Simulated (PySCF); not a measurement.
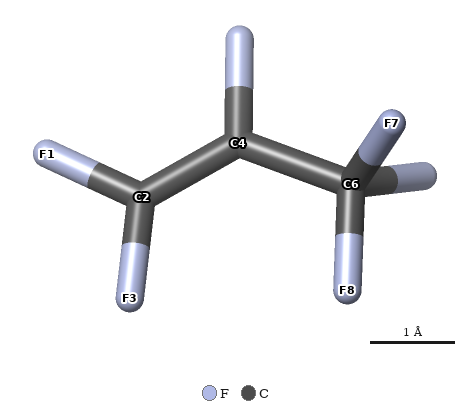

The structure as given in the input (stick view, seen at a tilt; atoms are numbered from 1 in the order of the input).

**Excited-state calculation of C3F6**

C3F6 (hexafluoropropylene), SMILES FC(F)=C(F)C(F)(F)F, computed with TDDFT B3LYP/def2-SVPD, vertical, gas phase, core orbitals frozen in the response (PySCF 2.14.0).

The geometry comes from this level: PBE0-D3(BJ)/def2-SVP.

**Input file**
```
{"job": {"kind": "uv", "xc": "B3LYP", "basis": "def2-SVPD", "nstates": 6, "ntriplets": 0}, "charge": 0, "multiplicity": 1}
F      0.166404     2.382004    -0.971274
C     -0.321895     1.251385    -0.550577
F     -1.618470     1.209502    -0.635766
C      0.450434     0.263990    -0.089883
F      1.767726     0.427694    -0.050207
C     -0.005774    -1.064187     0.435628
F      0.288003    -1.184686     1.730327
F     -1.315401    -1.223062     0.288017
F      0.615313    -2.051856    -0.205495
```

The first line tells a small driver script what to run in PySCF; the rest is the geometry in Å.

Hardware: 1 CPU thread, shared host.

Launched with:
```bash
OMP_NUM_THREADS=1 python <driver script> task.json out
```

**The program's output**
```
coarse grid: 9776 points
cycle   1  E = -712.5411372307  dE =  1.731e+00  |g| = 1.075e+00  |ddm| = 3.946e+00
cycle   2  E = -712.2337312462  dE =  3.074e-01  |g| = 1.775e+00  |ddm| = 2.562e+00
cycle   3  E = -712.7372175859  dE = -5.035e-01  |g| = 1.100e-01  |ddm| = 1.608e+00
cycle   4  E = -712.7385820556  dE = -1.364e-03  |g| = 6.377e-02  |ddm| = 1.484e-01
cycle   5  E = -712.7392518100  dE = -6.698e-04  |g| = 1.267e-02  |ddm| = 6.141e-02
cycle   6  E = -712.7392770564  dE = -2.525e-05  |g| = 3.477e-03  |ddm| = 1.486e-02
cycle   7  E = -712.7392792508  dE = -2.194e-06  |g| = 1.343e-03  |ddm| = 4.678e-03
final grid: 103248 points
cycle   8  E = -712.8282571424  dE = -3.708e-05  |g| = 5.954e-03  |ddm| = 7.320e-02
cycle   9  E = -712.8282492708  dE =  7.872e-06  |g| = 9.138e-03  |ddm| = 1.139e-02
cycle  10  E = -712.8282627094  dE = -1.344e-05  |g| = 5.182e-04  |ddm| = 7.362e-03
cycle  11  E = -712.8282627477  dE = -3.824e-08  |g| = 2.313e-04  |ddm| = 6.786e-04
cycle  12  E = -712.8282627560  dE = -8.356e-09  |g| = 6.640e-05  |ddm| = 2.410e-04
cycle  13  E = -712.8282627568  dE = -8.076e-10  |g| = 2.331e-05  |ddm| = 8.983e-05
```

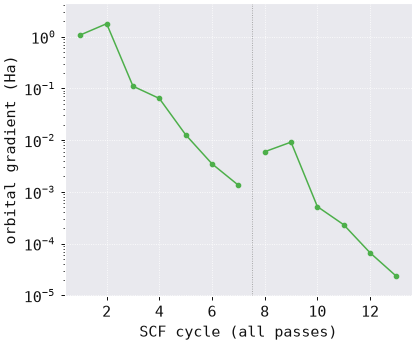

Convergence of the self-consistent field: orbital gradient against the SCF cycle. The dotted line marks the change from a coarse to the final integration grid. The first 7 cycles use a coarse grid, the final grid takes over at cycle 8, and the field converges after 13 cycles in all.

```
converged SCF energy = -712.8282627568

Static polarisability (au): isotropic 42.835, principal 33.318 41.118 54.069

Singlet excitations
state   eV       nm        f      main configurations
  1   6.9010    179.7   0.00685   H->L+1 0.74, H->L+2 0.23
  2   7.3559    168.6   0.01080   H->L+2 0.73, H->L+1 0.24
  3   7.5321    164.6   0.39064   H->L 0.95
  4   8.5164    145.6   0.00255   H->L+3 0.98
  5   9.0969    136.3   0.00331   H-1->L 0.92
  6   9.3073    133.2   0.00545   H->L+5 0.87
```

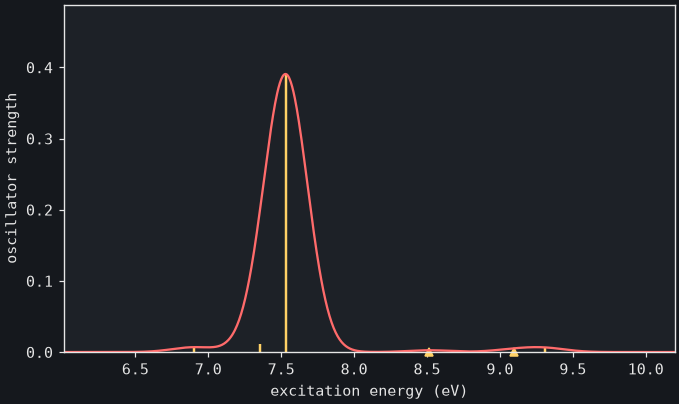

Computed excitations as sticks (degenerate states added up, dark ones marked on the axis), with a Gaussian envelope of 0.35 eV full width at half maximum, scaled to the tallest. Of the 6 states the lowest lies at 6.90 eV (f = 0.007); the strongest line is at 7.53 eV, or 165 nm (f = 0.391).

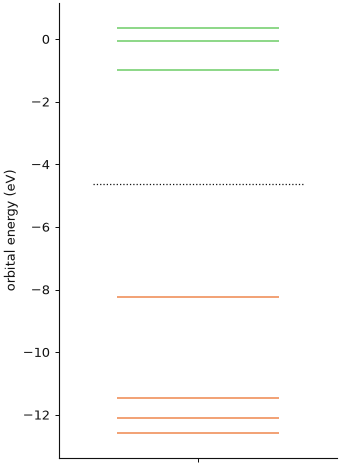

Orbital energies near the frontier; the dotted line parts filled from empty levels, and levels within 0.02 eV of each other stand side by side. Highest filled −8.24 eV, lowest empty −1.00 eV, 7.24 eV apart.

**Results in brief**

```tsv
quantity	value
outcome	converged
total energy	−712.828263 hartree
HOMO	−8.24 eV
LUMO	−1.00 eV
dipole moment	1.06 D
mean polarisability	42.84 a.u.
lowest excitation	6.90 eV
wall time	26 s
peak memory	0.88 GiB
```

Hardware used: one thread of Arm Neoverse V2. The machine was shared with other jobs.
